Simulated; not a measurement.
# The band structure of alpha-Ga₂Se₃ ferroelectric layer bilayer

Alpha-Ga₂Se₃ ferroelectric layer bilayer, with a = 3.780 Å in the plane. These bands were computed with PBE (a plane-wave cutoff of 420 eV and 12 × 12 × 1 k-points). Zero is the top of the valence band.

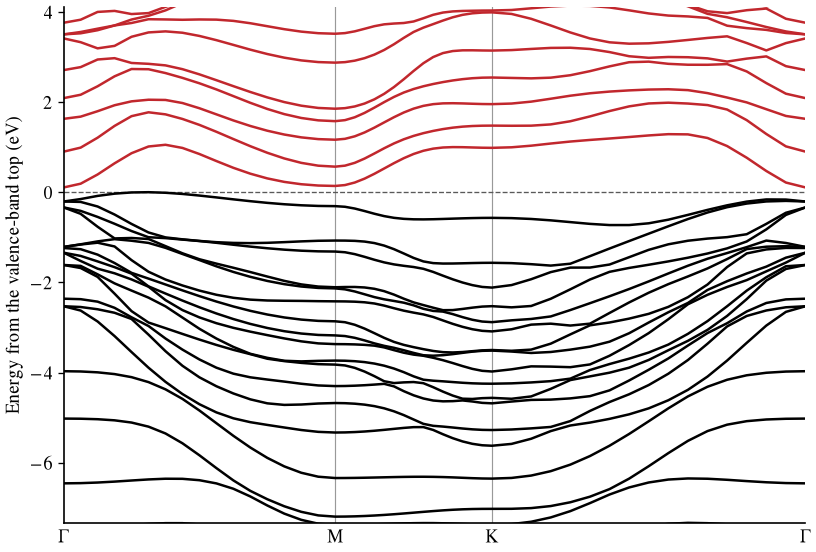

On the lines shown, the highest filled state is between Γ and M (about 31 % of the way from Γ), the lowest empty one at Γ. That makes an indirect gap of 0.11 eV. Vertical transitions start at 0.31 eV, at Γ. Gaps from PBE tend to fall short of measured ones, often by a third or more. Spin–orbit coupling isn't included.

| point | highest filled (eV) | lowest empty (eV) | difference (eV) |
| --- | --- | --- | --- |
| Γ | −0.21 | 0.11 | 0.31 |
| M | −0.31 | 0.14 | 0.45 |
| K | −0.57 | 0.98 | 1.55 |

Cost of the run (SCF, bands and DOS, PBE-D4, Ga2Se3, 10 atoms, k-mesh 12×12×1, cutoff 420 eV): 59 s of wall time on 4 threads of Intel Xeon Platinum 8488C (Sapphire Rapids), shared host.
